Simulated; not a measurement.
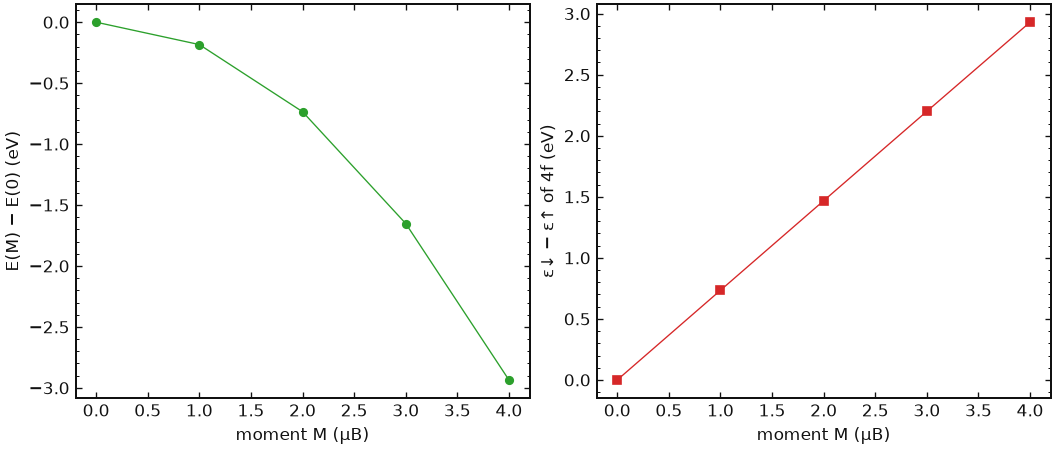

For Dy²⁺ in [Xe] 4f10, the spin moment of the 4f shell is fixed at a series of values. The calculation used the in-house radial solver at this level: scalar-relativistic Kohn-Sham, PBE, spin-polarised, spherical densities, finite nucleus. The plot shows the energy and the exchange splitting.

**What is the spin-polarisation energy, and which exchange integral follows?**

The energy falls with the moment, to −2.94 eV at M = 4 μB, the largest moment run, in line with Hund's first rule (at fractional spins the functional's fractional-spin error adds to the fall). A fit E = −I M²/4 gives an exchange integral I of about 0.73 eV, and the exchange splitting grows nearly in proportion to M, to 2.93 eV (0.73 eV per μB).

Timing: 5 timed runs behind this needed 0.23 to 0.25 s of wall time each (median 0.24 s), on one thread (processor not recorded).
